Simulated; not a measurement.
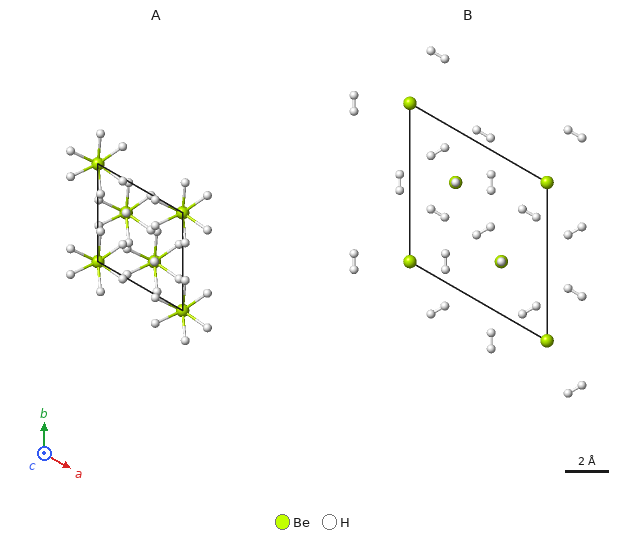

Two geometries of solid BeH8 (a generated structure, set up in R3m) (coarse preliminary run), drawn at one scale. One is the start of a relaxation, the other its converged end. Style: ball-and-stick. Shown: the conventional cell (3 times the calculation's cell), along the c axis. Lengths and directions refer to the drawn axes.

Theory: DFT PBE, scalar-relativistic, plane waves, PAW. Set-up: plane-wave cutoff 420 eV; k-point mesh 6 × 6 × 6; occupations gaussian; smearing width 0.1 eV; no spin polarisation; cell and atoms relaxed; force threshold 0.04 eV/Å; at most 70 steps.

> Which geometry has the lower energy?

Structure B is the relaxed one. An H atom moves most relative to the cell: 1.34 Å along −c. By element the largest moves are H 1.34 Å, Be 0.50 Å. The drawn cell changes as follows: a = b 4.577 → 7.413 Å (+61.9 %), c 11.360 → 10.609 Å (−6.6 %); the volume changes by +144.9 %. Some distances before and after: Be–H 3.400 → 1.336 Å, Be–H 1.577 → 2.653 Å, H–H 1.201 → 0.750 Å, Be–H 1.429 → 1.344 Å. New bonds form, among them: Be–H (3.40 → 1.34 Å), H–H (1.20 → 0.75 Å). Bonds break, among them: Be–H (1.58 → 2.65 Å). The space group stays R3m (No. 160). After 30 accepted moves (33 points after the start) the energy has fallen by 617 meV per atom. The largest force component goes from 1 to 0.013 eV/Å. Pressure: −6.08 GPa at the start and 0.27 GPa at the end. The line search rejected the trial step at point 2 of the run. At 2 points the geometry stayed and the basis and grid were re-selected for the new cell (energy shift of 43.1 meV per atom at most each time). Cost: 4.5 min on 1 thread of Arm Neoverse N1, on a shared host, peak memory 0.38 GiB.

Limits of the set-up: layers or molecules are held without a dispersion correction, so their spacing is unreliable.
